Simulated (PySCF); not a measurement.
# C₂F₆: geometry relaxation

System: C₂F₆ (perfluoroethane).
Method: PBE0-D3(BJ)/def2-SVP geometry optimisation, gas phase (PySCF 2.14.0).

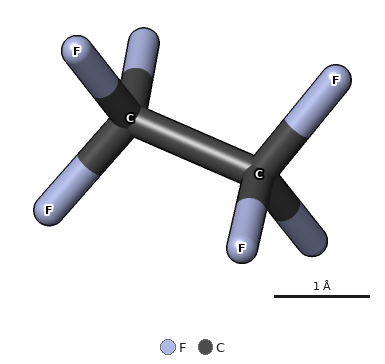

Figure 1. The input geometry (stick view, seen at a tilt). Bond lengths as drawn: C–C 1.56 Å and C–F 1.32 to 1.34 Å.

**The input**
```
{"job": {"xc": "PBE0", "basis": "def2-SVP", "d3": "d3bj", "grid": 1, "shake": 0.01, "kind": "geom"}, "charge": 0, "multiplicity": 1}
F      1.419820    -0.317880    -1.027570
C      0.762510    -0.073700     0.112620
F      1.240060     1.036530     0.647360
F      1.049880    -1.081030     0.931630
C     -0.768570     0.065980    -0.132890
F     -1.024350     1.089550    -0.945340
F     -1.246850    -1.039790    -0.659910
F     -1.377370     0.301190     1.021650
```

The first line tells a small driver script what to run in PySCF; the rest is the geometry in Å.

Machine: 1 CPU thread, shared host.

Launch command:
```bash
OMP_NUM_THREADS=1 python <driver script> task.json out
```

**Log**
```
step   0  E = -674.12231846  max force = 0.018011
step   1  E = -674.11625716  max force = 0.023251
step   2  E = -674.12192522  max force = 0.011286
step   3  E = -674.12357866  max force = 0.007060
step   4  E = -674.12387435  max force = 0.003100
step   5  E = -674.12389936  max force = 0.000921
step   6  E = -674.12390502  max force = 0.000357
optimisation converged
```

**Trajectory as extended XYZ (Å, eV, eV/Å), 7 frames, from step=0 to step=6**
```
8
Properties=species:S:1:pos:R:3:forces:R:3 step=0 energy=-18343.80263
F     1.4198   -0.3179   -1.0276   -0.6235   0.3156   0.2017
C     0.7625   -0.0737    0.1126    0.9262  -0.3518  -0.2773
F     1.2401    1.0365    0.6474   -0.2090   0.1519  -0.0664
F     1.0499   -1.0810    0.9316   -0.6056   0.1295   0.0084
C    -0.7686    0.0660   -0.1329    0.1265   0.3955   0.1690
F    -1.0244    1.0896   -0.9453    0.3049  -0.3227   0.0963
F    -1.2469   -1.0398   -0.6599   -0.0266  -0.2003  -0.1323
F    -1.3774    0.3012    1.0216    0.1071  -0.1176   0.0006
8
Properties=species:S:1:pos:R:3:forces:R:3 step=1 energy=-18343.63770
F     0.7812   -0.2359    1.6722   -0.3702   0.4916  -1.1956
C    -0.0341    0.2466    0.7240   -0.1483   0.6175   0.1054
F     0.0969    1.5771    0.5786    0.7141  -0.5510   0.5810
F    -1.2789    0.0459    1.0914   -0.4958  -0.5086   0.5463
C     0.1063   -0.3122   -0.7161    0.5638  -0.4958   0.8068
F     1.2821   -0.0020   -1.2208    0.2634   0.2212  -0.1886
F    -0.0447   -1.6261   -0.8085   -0.1210   0.0960   0.2888
F    -0.8547    0.2856   -1.3704   -0.4059   0.1291  -0.9441
8
Properties=species:S:1:pos:R:3:forces:R:3 step=2 energy=-18343.79193
F     0.7866   -0.2487    1.6067    0.0273   0.0664  -0.4850
C    -0.0530    0.2599    0.7195   -0.3164   0.5804  -0.0590
F     0.1137    1.5847    0.6370    0.2729  -0.4248   0.1734
F    -1.2909    0.0416    1.1315   -0.0943  -0.2539   0.0866
C     0.1007   -0.3030   -0.7197    0.1574  -0.1850   0.3578
F     1.2872    0.0058   -1.2125    0.0774   0.0909   0.0204
F    -0.0457   -1.6186   -0.7644   -0.0141   0.0464   0.2190
F    -0.8446    0.2572   -1.4479   -0.1101   0.0796  -0.3131
8
Properties=species:S:1:pos:R:3:forces:R:3 step=3 energy=-18343.83692
F     0.8072   -0.2742    1.5111    0.1624  -0.1125   0.3392
C    -0.0731    0.2764    0.7060   -0.2515   0.2020  -0.3630
F     0.1247    1.5877    0.6642   -0.0941  -0.0497   0.1622
F    -1.3023    0.0243    1.1376    0.1667   0.0686   0.1089
C     0.0900   -0.2903   -0.7117   -0.0626   0.0962   0.0160
F     1.2935    0.0139   -1.1710   -0.0228  -0.0602  -0.0850
F    -0.0536   -1.6054   -0.6866   -0.0075   0.0043  -0.1099
F    -0.8322    0.2464   -1.4992    0.1094  -0.1488  -0.0684
8
Properties=species:S:1:pos:R:3:forces:R:3 step=4 energy=-18343.84497
F     0.8070   -0.2710    1.5180    0.1219  -0.0701   0.0794
C    -0.0740    0.2820    0.7060   -0.1594   0.1213  -0.0278
F     0.1150    1.5931    0.6867   -0.0044  -0.0213  -0.0268
F    -1.2953    0.0285    1.1523    0.0100  -0.0269  -0.0209
C     0.0890   -0.2891   -0.7165   -0.0023   0.0138  -0.1163
F     1.2932    0.0033   -1.1813    0.0356   0.0266   0.0227
F    -0.0575   -1.6036   -0.6934   -0.0217  -0.0303   0.0336
F    -0.8233    0.2356   -1.5215    0.0203  -0.0130   0.0561
8
Properties=species:S:1:pos:R:3:forces:R:3 step=5 energy=-18343.84565
F     0.8104   -0.2708    1.5175    0.0270  -0.0041   0.0110
C    -0.0751    0.2829    0.7055   -0.0474   0.0374  -0.0124
F     0.1127    1.5938    0.6852   -0.0171  -0.0282  -0.0056
F    -1.2949    0.0251    1.1524    0.0215  -0.0078  -0.0142
C     0.0895   -0.2888   -0.7179   -0.0061   0.0161   0.0011
F     1.2956    0.0027   -1.1795   -0.0080  -0.0032   0.0093
F    -0.0618   -1.6032   -0.6918    0.0122  -0.0090   0.0039
F    -0.8223    0.2372   -1.5211    0.0179  -0.0013   0.0068
8
Properties=species:S:1:pos:R:3:forces:R:3 step=6 energy=-18343.84581
F     0.8134   -0.2693    1.5155   -0.0076   0.0150  -0.0036
C    -0.0760    0.2833    0.7051    0.0041  -0.0052  -0.0003
F     0.1096    1.5938    0.6846   -0.0184  -0.0021  -0.0008
F    -1.2939    0.0223    1.1533    0.0060  -0.0067  -0.0014
C     0.0891   -0.2884   -0.7177    0.0064   0.0015   0.0103
F     1.2964    0.0002   -1.1773    0.0026   0.0007   0.0031
F    -0.0647   -1.6028   -0.6911    0.0066  -0.0015  -0.0021
F    -0.8198    0.2397   -1.5221    0.0002  -0.0017  -0.0053
```

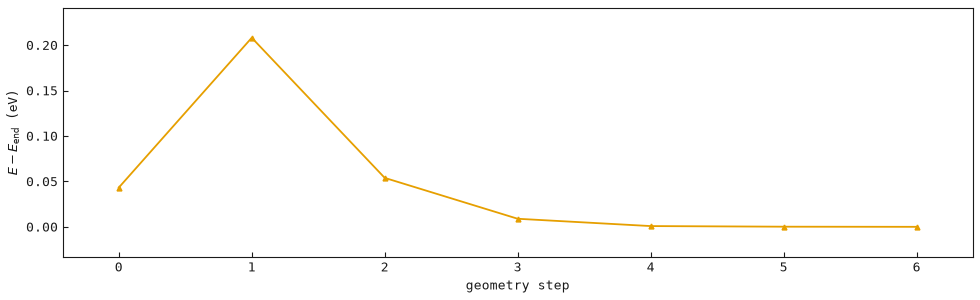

Figure 2. Progress of the relaxation, step by step (steps are counted from 0).

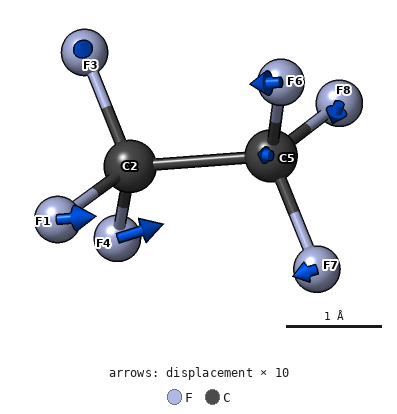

Figure 3. The starting structure with the displacements as blue arrows, magnified 10 times (ball-and-stick view, seen at a tilt). The two geometries are laid on each other by the best rigid fit. After 6 geometry steps the energy has fallen by 0.043 eV. The largest force component goes from 0.93 to 0.018 eV/Å. The largest move after the best rigid fit is that of F4, 0.052 Å. By element the largest moves are F 0.052 Å, C 0.019 Å. Distances before and after: C2–C5 1.557 → 1.542 Å, F1–C2 1.339 → 1.324 Å, C2–F4 1.330 → 1.324 Å. Among the angles that change: F1–C2–F4 106.3° → 109.2°, F4–C2–C5 112.2° → 109.7°. (Atoms are counted from 1 in the order of the input.)

**Summary**

```json
{"quantity": "outcome", "value": "converged"}
{"quantity": "total energy", "value": "−674.123905 hartree"}
{"quantity": "dipole moment", "value": "0.00 D"}
{"quantity": "point group", "value": "D3d"}
{"quantity": "wall time", "value": "55 s"}
{"quantity": "peak memory", "value": "0.47 GiB"}
```

Hardware used: one thread of Arm Neoverse N1. The machine was shared with other jobs.
